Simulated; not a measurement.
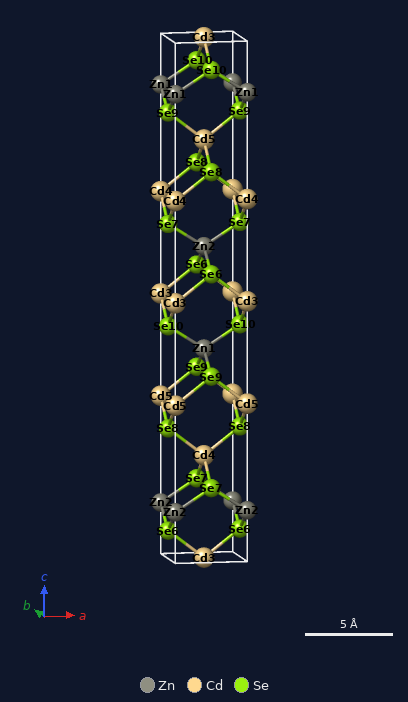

**Figure 1.** The input geometry (ball-and-stick view of the cell 2 times as large as that of the calculation, set on its symmetry axes, seen slightly off an axis; atoms are numbered from 1 in the order of the input). An atom can appear more than once, as a periodic image. Near neighbours in the periodic cell (some may lie outside the picture): Zn has 4 Se at 2.51 Å; Cd has 4 Se at 2.66 to 2.67 Å; Se has 2 Cd at 2.67 Å and 2 Zn at 2.51 Å; Se has 4 Cd at 2.66 Å.

Single-point calculation of Zn$_{2}$Cd$_{3}$Se$_{5}$

The run: single-point calculation of Zn$_{2}$Cd$_{3}$Se$_{5}$ (I-4m2, 10 atoms in the cell). Method and program: DFT PBE, scalar-relativistic, plane waves, PAW, no spin polarisation.

The structure was made by a generator, so it may or may not be a known phase. Figures and captions count atoms from 1; the log counts them from 0 in places.

**What the program printed**
```
Warning: checkpoint.read: basis.xc_grid differs: saved 2, current 1 (points along each axis for each point of the dense box; where the key is left out runs that use forces, runs that use the stress, dielectric runs by a finite field, finite-displacement phonons, runs of phonons.displacement_patterns under a GGA or a meta-GGA, phonons by method: dfpt, dielectric runs by the response, runs on support functions, runs on PAW files under a meta-GGA or a hybrid on one, runs at kind: all_electron or under a hybrid on a GGA, runs under a text's formulas of a gradient, and runs on PAW files that evaluate rPW86 or Becke's exchange or LYP's correlation can take a finer level, which can go by the root key accuracy; a number is taken as typed: the saved number, typed, holds this deck to the state's level, where the deck is accepted there); the SCF iterates at this deck's level from the saved density; a trajectory continued from that state goes on on another energy surface; basis.xc_grid: 2, typed and accepted, keeps it on the saved one
Warning: checkpoint.read: basis.fft_grid_basis: the saved state records [[1, -1, 0], [0, 1, 0], [1, 0, 1]]; without it this run's FFT boxes would lie on [[1, 0, 1], [0, 1, 1], [0, 0, 1]]; this run lays them on the saved basis, on which the saved density and orbitals are stored
Engine: dft, x86_64-unknown-linux-gnu
Pseudopotentials: kind: paw
Pseudopotential: Zn, paw, valence charge 12, recommended cutoff 420 eV (normal), Zn.paw
Pseudopotential: Cd, paw, valence charge 20, recommended cutoff 420 eV (normal), Cd.paw
Pseudopotential: Se, paw, valence charge 16, recommended cutoff 420 eV (normal), Se.paw
Functional definition: PBE
  parameter kappa = 0.804
  parameter beta = 0.06672455060314922
  exchange = pbe_x(kappa = kappa, mu = beta*pi^2/3)
  correlation = pbe_c(beta = beta)
Crystal: 10 atoms, lattice volume = 271.274 Å³
Basis set: ecut = 420 eV, 5247 PW (Γ), FFT grids on a1−a2, a2, a1+a3
Bands: 99, of which v1, the nominal top of the filled ones, is band 82 counted from 1 (81 counted from 0)
Symmetry: 8 space group operations
Space group: I-4m2 (ITA 119), of the structure as read, at distance tolerance 6.5e-5 Å
k-points: 102 of 1000 (time reversal used)
Non-local potential: Zn, projectors of the file, l = 0: 2, l = 1: 2, l = 2: 3, l = 3: 1
Non-local potential: Cd, projectors of the file, l = 0: 3, l = 1: 2, l = 2: 2, l = 3: 1
Non-local potential: Se, projectors of the file, l = 0: 2, l = 1: 2, l = 2: 3, l = 3: 1
PAW form: soft (Blöchl's): semilocal exchange-correlation on the pseudo side does not see the compensation charge
PAW one-centre angular grid: Zn, 590 points (default); XC on 64 Gauss nodes
PAW one-centre angular grid: Cd, 590 points (default); XC on 64 Gauss nodes
PAW one-centre angular grid: Se, 590 points (default); XC on 64 Gauss nodes
Initial density: read from a saved state, or passed on in memory by an earlier SCF of this step, an earlier step, the calling program or the single point that the run made first
Initial wavefunctions: pseudopotential atomic-orbital guess
Functional: x = pbe(κ = 0.804, μ = 0.2195149727645171), c = pbe(β = 0.06672455060314922)
iter 1 solved again at ethr=5.93e-8 eV; its pass at ethr=3.10e-3 eV (dr2=9.73e-5 eV) is discarded
SCF iter   1: F=—  HF=-58753.332731 eV  |F-HF|=—  |Δ(HF+E_count)|=         —  Δρ=1.71e-6  dr2=8.49e-9  ethr=5.93e-8  ⟨swp⟩=3.1  Hψ=63976  notcnv=0
eigensolver tolerance schedule: the retry pair's looser diagonalisation over-reported the residual by 11460.73 of it (diagonalisation noise at 0.28 of the residual, at the tolerance the schedule requests for it); recorded, not acted on — ethr = c·dr2/N_el stays at c = 1.0e-1
preconditioner: auto → Resta (q_TF=auto, 2.509 Å⁻¹)  ε∞=4.5  [insulator: Δε(μ)=0.643 eV  Ē_g=11.390 eV  σ=0.020 eV  W_gap=1.00  n_scr=80 (ndim 8)  ℏωp=21.4 eV  f_vac=0.182  D(μ)=0.00/eV (n_scr^D=0)  ε∞_Penn≈4.5]
SCF iter   2: F=-58753.332731 eV  HF=-58753.332731 eV  |F-HF|=3.13e-9  |Δ(HF+E_count)|=   3.97e-8  Δρ=8.08e-7  dr2=1.92e-9  ethr=5.17e-12  ⟨swp⟩=5.6  Hψ=32935  notcnv=0
SCF 1 converged in 2 iterations: F = -58753.332731 eV  dr2 = 1.92e-9
  greatest PAW one-centre occupation: 1.000 electrons in one spin orbital (limit 2), on the Cd atom at site 2 (counted from 0), in its partial waves of l = 0
NSCF: frozen V_eff on 30 k-points
SCF converged after 2 iterations
Free energy (F): -58753.332731 eV
Harris-Foulkes:  -58753.332731 eV  (|F-HF|=3.13e-9)
Internal energy: -58753.332731 eV  (E = F + TS)
E sigma→0 (E₀):  -58753.332731 eV
Fermi energy:    6.989551 eV
--- Per-component energies (eV) ---
  E_band       = -3513.801168
  E_kinetic    = 2366.798177
  E_local      = -28343.198624  (includes V_loc(G=0)·N_el)
  E_nonlocal   = -1648.471498
  E_hartree    = 13345.826237
  E_xc         = -1323.367563
  E_vxc        = -1256.624761  (∫ρ·V_xc dr)
  E_paw        = -25464.883318  (= ΣΔE_a)
  E_vpaw       = -1323.952656  (= ΣTr[D̂ρ^β])
  E_aug_tail   = -0.003620  (compensation charges beyond the density's cutoff)
  E_ewald      = -17686.032522
  E_smearing   = -0.000000  (= −TS)
  E_closure    = -0.000000  (closes the sum)
  Σ components = -58753.332731   (vs F -58753.332731, Δ=0.00e0)
--- Band table (eV; the first three rows and the last of 102) ---
  k-point 0: bands = ["-94.9354", "-94.9343", "-94.9343", "-56.0114", "-56.0114", "-56.0096", "-56.0096", "-56.0064", "-56.0064", "-55.9924", "-55.9911", "-55.9910", "-40.0245", "-40.0245", "-40.0245", "-40.0245", "-40.0244", "-40.0244", "-40.0243", "-40.0243", "-40.0151", "-40.0151", "-40.0144", "-40.0144", "-40.0123", "-40.0123", "-40.0119", "-40.0119", "-40.0095", "-40.0095", "-40.0090", "-40.0090", "-39.9488", "-39.9472", "-39.9472", "-39.9326", "-39.9298", "-5.9750", "-5.8500", "-5.6216", "-5.3675", "-5.3378", "-1.1326", "-1.1225", "-1.1225", "-1.0696", "-1.0696", "-1.0103", "-1.0103", "-0.9947", "-0.9354", "-0.9282", "-0.8960", "-0.8321", "-0.8239", "-0.8204", "-0.8129", "0.3954", "0.3954", "0.4033", "0.4033", "0.4571", "0.5034", "0.5313", "0.5660", "0.6349", "0.6351", "2.7635", "2.7767", "4.4879", "4.5042", "4.8430", "4.8430", "4.9712", "4.9712", "5.8423", "5.8423", "6.0588", "6.0588", "6.5391", "6.6680", "6.6680", "7.3106", "9.4489", "9.5540", "9.9999", "10.0762", "10.2286", "10.4341", "11.2114", "11.3440", "12.5661", "12.5661", "12.5671", "13.6480", "13.6480", "13.9186", "13.9186", "14.5867"]
  k-point 1: bands = ["-94.9354", "-94.9343", "-94.9343", "-56.0114", "-56.0114", "-56.0096", "-56.0096", "-56.0064", "-56.0064", "-55.9924", "-55.9911", "-55.9910", "-40.0245", "-40.0245", "-40.0245", "-40.0245", "-40.0244", "-40.0244", "-40.0243", "-40.0242", "-40.0151", "-40.0151", "-40.0144", "-40.0144", "-40.0123", "-40.0123", "-40.0119", "-40.0119", "-40.0095", "-40.0095", "-40.0090", "-40.0090", "-39.9488", "-39.9472", "-39.9472", "-39.9326", "-39.9298", "-5.9163", "-5.8019", "-5.5901", "-5.3614", "-5.3349", "-1.1212", "-1.1082", "-1.1047", "-1.0717", "-1.0605", "-1.0252", "-1.0109", "-0.9426", "-0.9167", "-0.9066", "-0.8811", "-0.8407", "-0.8352", "-0.8238", "-0.7731", "0.3901", "0.3977", "0.4032", "0.4077", "0.4938", "0.5251", "0.5479", "0.5903", "0.6267", "0.6272", "2.7356", "2.7376", "4.0749", "4.0962", "4.6717", "4.7247", "4.8865", "4.9488", "5.6665", "5.6871", "5.7137", "6.1039", "6.1802", "6.3664", "6.4546", "8.3675", "9.6359", "9.6417", "10.4296", "10.5337", "10.5570", "10.7603", "11.6070", "11.7694", "12.0570", "12.8583", "12.9539", "13.2501", "13.3230", "13.5898", "13.7062", "14.3411"]
  k-point 2: bands = ["-94.9354", "-94.9343", "-94.9343", "-56.0115", "-56.0115", "-56.0096", "-56.0096", "-56.0064", "-56.0064", "-55.9924", "-55.9911", "-55.9910", "-40.0246", "-40.0246", "-40.0245", "-40.0245", "-40.0244", "-40.0244", "-40.0242", "-40.0242", "-40.0151", "-40.0151", "-40.0144", "-40.0144", "-40.0123", "-40.0123", "-40.0120", "-40.0119", "-40.0095", "-40.0095", "-40.0090", "-40.0089", "-39.9488", "-39.9472", "-39.9472", "-39.9325", "-39.9298", "-5.7584", "-5.6733", "-5.5086", "-5.3462", "-5.3283", "-1.0860", "-1.0800", "-1.0691", "-1.0531", "-1.0309", "-1.0176", "-0.9542", "-0.8816", "-0.8769", "-0.8641", "-0.8613", "-0.8547", "-0.8473", "-0.8471", "-0.6686", "0.4000", "0.4042", "0.4295", "0.4307", "0.5495", "0.5586", "0.6014", "0.6032", "0.6044", "0.6504", "2.6273", "2.6659", "3.4301", "3.4825", "4.2657", "4.3544", "4.5918", "4.8253", "4.9181", "5.1889", "5.2277", "5.8766", "5.9453", "6.0791", "6.2664", "9.5553", "9.8830", "10.1105", "11.1118", "11.2637", "11.2951", "11.5689", "11.6959", "12.3394", "12.5195", "12.8660", "13.0330", "13.0766", "13.2306", "13.3260", "13.4330", "13.7904"]
  k-point 101: bands = ["-94.9354", "-94.9343", "-94.9343", "-56.0114", "-56.0114", "-56.0096", "-56.0096", "-56.0064", "-56.0064", "-55.9924", "-55.9911", "-55.9910", "-40.0245", "-40.0245", "-40.0245", "-40.0245", "-40.0244", "-40.0244", "-40.0243", "-40.0243", "-40.0151", "-40.0151", "-40.0144", "-40.0144", "-40.0123", "-40.0123", "-40.0119", "-40.0119", "-40.0095", "-40.0095", "-40.0090", "-40.0090", "-39.9488", "-39.9472", "-39.9472", "-39.9326", "-39.9298", "-5.9534", "-5.8924", "-5.5587", "-5.4509", "-5.2966", "-1.1259", "-1.1225", "-1.1225", "-1.0696", "-1.0696", "-1.0103", "-1.0103", "-1.0085", "-0.9481", "-0.9170", "-0.8930", "-0.8321", "-0.8239", "-0.8147", "-0.8129", "0.3947", "0.3947", "0.4040", "0.4040", "0.4463", "0.5086", "0.5298", "0.5793", "0.6349", "0.6351", "2.4654", "3.5077", "3.5268", "4.7686", "4.7686", "5.1372", "5.1372", "5.5699", "5.5699", "5.6064", "5.6082", "6.4221", "6.4221", "6.4831", "6.4831", "8.3025", "8.3293", "9.8811", "10.0526", "10.1728", "10.3121", "10.5406", "10.7270", "12.0749", "12.1200", "12.8740", "12.8740", "12.9336", "12.9336", "14.1508", "14.8056", "14.8056"]
```

This output came from the following input.

**Input file**
```yaml
crystal:
  lattice:
    - [-2.1152493068, 2.1152493068, 15.1574089784]
    - [2.1152493068, -2.1152493068, 15.1574089784]
    - [2.1152493068, 2.1152493068, -15.1574089784]
  atoms:
    - { symbol: Zn, position: [0.9017192625, 0.9017192625, 0.0] }
    - { symbol: Zn, position: [0.0982807375, 0.0982807375, 0.0] }
    - { symbol: Cd, position: [0.5, 0.5, 0.0] }
    - { symbol: Cd, position: [0.6965749612, 0.6965749612, 0.0] }
    - { symbol: Cd, position: [0.3034250388, 0.3034250388, 0.0] }
    - { symbol: Se, position: [0.5536716658, 0.0536716658, 0.5] }
    - { symbol: Se, position: [0.1428897738, 0.6428897738, 0.5] }
    - { symbol: Se, position: [0.75, 0.25, 0.5] }
    - { symbol: Se, position: [0.3571102262, 0.8571102262, 0.5] }
    - { symbol: Se, position: [0.9463283342, 0.4463283342, 0.5] }
basis:
  ecutwfc: 420
kpoints:
  mp_grid: { grid: [10, 10, 10] }
hamiltonian:
  xc: pbe
scf:
  occupations: { method: gaussian, width: 0.02 }
output:
  forces: false
  stress: false
  eigenvalues: true
  eigenstates:
    kpoints:
      - [0.0, 0.0, 0.0]
      - [-0.006733048, 0.006733048, 0.006733048]
      - [0.006733048, -0.006733048, -0.006733048]
      - [0.006733048, -0.006733048, 0.006733048]
      - [-0.006733048, 0.006733048, -0.006733048]
      - [0.048247531, 0.048247531, -0.048247531]
      - [-0.048247531, -0.048247531, 0.048247531]
      - [0.0, 0.0, 0.009521967]
      - [0.0, 0.0, -0.009521967]
      - [0.029355173, 0.03887714, -0.029355173]
      - [-0.029355173, -0.03887714, 0.029355173]
      - [0.03887714, 0.029355173, -0.029355173]
      - [-0.03887714, -0.029355173, 0.029355173]
      - [0.027855725, 0.027855725, -0.020081071]
      - [-0.027855725, -0.027855725, 0.020081071]
      - [0.0, 0.0, 0.0]
      - [-0.006733048, 0.006733048, 0.006733048]
      - [0.006733048, -0.006733048, -0.006733048]
      - [0.006733048, -0.006733048, 0.006733048]
      - [-0.006733048, 0.006733048, -0.006733048]
      - [0.048247531, 0.048247531, -0.048247531]
      - [-0.048247531, -0.048247531, 0.048247531]
      - [0.0, 0.0, 0.009521967]
      - [0.0, 0.0, -0.009521967]
      - [0.029355173, 0.03887714, -0.029355173]
      - [-0.029355173, -0.03887714, 0.029355173]
      - [0.03887714, 0.029355173, -0.029355173]
      - [-0.03887714, -0.029355173, 0.029355173]
      - [0.027855725, 0.027855725, -0.020081071]
      - [-0.027855725, -0.027855725, 0.020081071]
    e_range: [-2.142604, 2.142604]
checkpoint:
  read: start.run
  write: ck
  compress: false
  write_wavefunctions: false
  write_every: 100000
```

Launched with:
```bash
dft run input.yaml --threads 4 --pin off --max-ram 8192MiB --backend cpu --events-out ev --progress --plain --runs-dir out
```

**Results in brief**

- outcome: converged
- space group (tolerance 0.01 Å): I-4m2 (119)
- electrons treated: 164
- free energy: −58753.3327 eV
- Fermi energy: 6.990 eV
- gap on the k-point mesh: 0.64 eV
- hardware: 4 threads of Intel Xeon @ 2.50GHz (Skylake/Cascade Lake), 189 GiB of memory available, shared host
- wall time: 2.1 min (CPU time 8.2 min)
- peak memory: 2.1 GiB
